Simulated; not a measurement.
# How basis sets differ on C16H21B (SMILES C=C(C)[C@]12C[C@](B3/C=C\C=C/[C@H](C)/C=C\3)(C1)C2)

C16H21B has 38 atoms, charge 0, and is taken as a singlet. SMILES: `C=C(C)[C@]12C[C@](B3/C=C\C=C/[C@H](C)/C=C\3)(C1)C2`. The shape is that of a GFN2-xTB optimisation. This is one conformer, not always the lowest.

Each level gives the vertical electron affinity (to the doublet anion) (eV). The values are calculated.

The electron affinity is E(neutral) − E(anion): positive where the electron is bound.

```csv
level,kind,program,value (eV)
MP2/STO-3G,perturbation theory,unnamed code,-5.64
MP2/3-21G,perturbation theory,unnamed code,-1.60
MP2/6-31G,perturbation theory,unnamed code,-1.56
MP2/6-31G* (Cartesian functions),perturbation theory,unnamed code,-1.37
MP2/6-31G** (Cartesian functions),perturbation theory,unnamed code,-1.28
MP2/6-311G**,perturbation theory,unnamed code,-0.83
MP2/6-311+G**,perturbation theory,unnamed code,-0.58
```

The values span -5.64 to -0.58 eV. Spin contamination of the reference (⟨S²⟩ at least 0.1 too high) touches MP2/STO-3G, MP2/3-21G, MP2/6-31G, MP2/6-31G*, MP2/6-31G**, MP2/6-311G**, MP2/6-311+G**. Negative values mean that the anion is unbound at that level; they are set by how diffuse the basis is and aren't properties of the molecule.

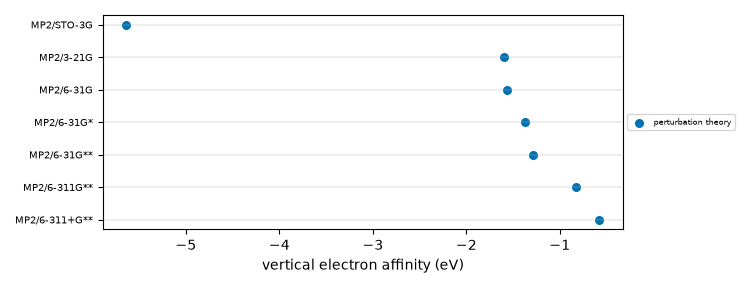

The values of the table, level by level.

Time and hardware: 14 timed runs behind this (inputs of 38 atoms) took 1.4 s to 5.4 min of wall time each (median 11 s), on 8 threads of Intel Xeon Platinum 8488C (Sapphire Rapids). Launch command of the longest: `dft run in.yaml --threads 8 --pin off --max-ram 17400MiB --events-out events.jsonl --progress --plain --runs-dir runs`. The hosts were shared with other jobs. The program was a development build.
